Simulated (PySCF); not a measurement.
# CH7FO2Si2 (SMILES FC(O[SiH3])O[SiH3]): what the fields show

Input

```
{"job": {"kind": "nmr", "xc": "PBE0", "basis": "pcSseg-1"}, "charge": 0, "multiplicity": 1}
C      0.238143    -0.827662     0.810451
O     -0.569490     0.238316     0.500500
Si    -2.133666     0.110143    -0.130172
O      1.536507    -0.501276     0.643490
Si     2.036970     0.685717    -0.458984
F     -0.093770    -1.872567    -0.025674
H      0.069637    -1.186653     1.841337
H     -2.109181    -0.282620    -1.565505
H     -2.919694    -0.878096     0.662672
H     -2.701197     1.475200     0.021342
H      1.756015     2.054127     0.055632
H      1.393464     0.494282    -1.789961
H      3.504960     0.473911    -0.558130
```

Launched as:

```sh
OMP_NUM_THREADS=1 python cluster_run.py task.json out
```

Geometry: PBE0-D3(BJ)/def2-SVP.

The calculation used PBE0/pcSseg-1, SCF density, gas phase, non-relativistic (PySCF 2.14.0).

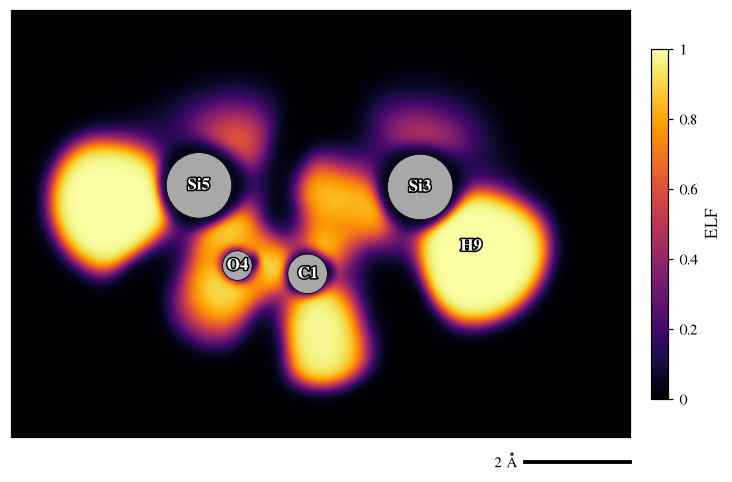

Figure 1. Electron localisation function on the plane of atoms C1, O4 and Si5. Grey discs cover the atomic cores.

Question: Read the bonding off the picture.

Answer:
- The plane passes through C, Si, O and H nuclei.
- C–O (1.35 Å): the ELF peaks at about 0.90 between the atoms; a shared but strongly polarised pair.
- Si–O (1.70 Å): the ELF peaks at about 0.85 between the atoms (a shared but strongly polarised pair).
- Si–H (1.49 Å): the ELF climbs to about 1 towards the hydrogen, as it does in any bond to H.
- The ELF also peaks beside O4 and O2, away from the bonds: lone-pair regions.

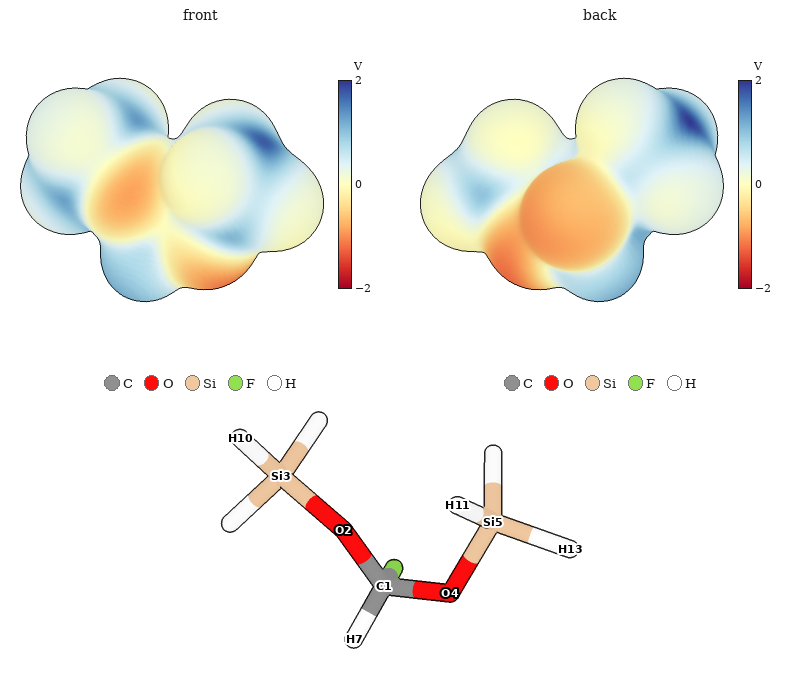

Figure 2. The molecular electrostatic potential painted on the density surface at 0.002 e/bohr³, seen from the front and from behind; red is negative and blue positive. The bare structure is drawn below in the same view.

Question: Where is the surface potential most negative and most positive?

Answer: The most negative region (about −1.1 V, or −25 kcal/mol for a unit charge) lies over O4, the most positive (about +1.8 V, or +42 kcal/mol for a unit charge) over Si3 and Si5. O4 is a likely acceptor of a hydrogen bond.

Timing: the PBE0/pcSseg-1 NMR shielding run behind this (13 atoms in its input) took 22 s of wall time on one thread of Arm Neoverse V1, with a peak memory of 0.88 GiB. The host was shared with other jobs.
